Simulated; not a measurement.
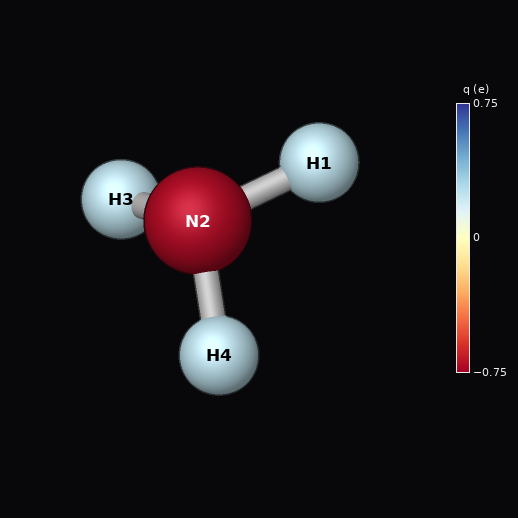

Atoms are coloured by their Mulliken charges. Computed geometry: PBE0-D4/def2-TZVP optimisation. Properties computed with RKS PBE0-D4/def2-TZVP.

Give the Mulliken charges atom by atom.

```json
{"atom": "H1", "value (e)": "0.23"}
{"atom": "N2", "value (e)": "−0.70"}
{"atom": "H3", "value (e)": "0.23"}
{"atom": "H4", "value (e)": "0.23"}
```

Mulliken values depend strongly on the basis set and can even reverse the polarity of a bond.

Cost: the PBE0-D4/def2-TZVP relaxation behind this (4 atoms in its input) needed 0.6 s on 8 threads of Arm Neoverse V1. The host was shared with other jobs. The program was a development build.
